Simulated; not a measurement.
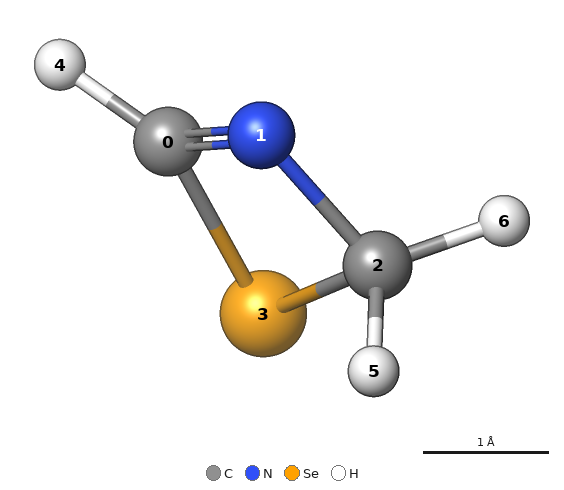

The picture shows the input geometry. Atoms are numbered from 0, in the order of the input.

Input file:

```yaml
crystal:
  periodic: [false, false, false]
  atoms:
    - {symbol: C, position_ang: [-0.867984, 0.507864, -0.595528]}
    - {symbol: N, position_ang: [0.093600, 0.950867, 0.110497]}
    - {symbol: C, position_ang: [0.710527, -0.305779, 0.471906]}
    - {symbol: Se, position_ang: [-0.638188, -1.378681, -0.545760]}
    - {symbol: H, position_ang: [-1.630352, 1.096633, -1.099143]}
    - {symbol: H, position_ang: [0.677107, -0.513175, 1.540953]}
    - {symbol: H, position_ang: [1.716588, -0.425730, 0.071376]}
basis:
  gaussian: {orbitals: "6-31G*"}
hamiltonian: {xc: {name: BLYP}}
md: {timestep: 1 fs, n_steps: 50, ensemble: nvt_nose_hoover, temperature: 1000, initial_velocities: maxwell_boltzmann, seed: 45}
```

It was started with:

```sh
dft run in.yaml --threads 2 --pin off --events-out ev --progress --plain --max-ram 4352MiB
```

Output (its end):

```
mean field -68952.20866520 eV, -2533.9469309606 hartree, gradient 2.7e-5 eV, S^2 0.000000; 1 other end points of the search recorded, 0 dependent functions left out
the calculation of the forces begins
reference -68952.20891884 eV, -2533.9469402817 hartree; 28, 28 occupied and 58, 58 virtual orbitals, 1006 factors
md step    50: t =    50.00 fs  T =   318.1 K  F+E_penalty+E_count = -68952.20866520 eV  E_kin = 0.205571 eV  conserved = -68952.04111184 eV  (51 SCF iters)
Total energy: -68952.20891884 eV, -2533.9469402817 hartree
Atom 0 at    -0.835298     0.671404    -0.546841 Å, force    -0.680315    -1.289642    -1.033945 eV/Å
Atom 1 at     0.116322     1.156654     0.143539 Å, force     0.865420    -2.590676     0.515452 eV/Å
Atom 2 at     0.773654    -0.305561     0.483942 Å, force    -1.079949     1.935749     0.401283 eV/Å
Atom 3 at    -0.657759    -1.442086    -0.560956 Å, force     0.540302     1.860023     0.011770 eV/Å
Atom 4 at    -1.591660     1.142781    -1.203681 Å, force     0.148272     0.195316     0.475801 eV/Å
Atom 5 at     0.602362    -0.577627     1.540251 Å, force     0.331953     0.352585    -0.153626 eV/Å
Atom 6 at     1.828531    -0.250902     0.184450 Å, force    -0.125682    -0.463354    -0.216735 eV/Å
Dipole moment:     0.032179    -0.058289     0.014339 e Å
```

Self-consistency was reached.

Time and hardware: the calculation behind this (7 atoms in its input) took 55 s of wall time on 2 threads of Arm Neoverse V2. The host was shared, so the time is rough. The program was a development build.
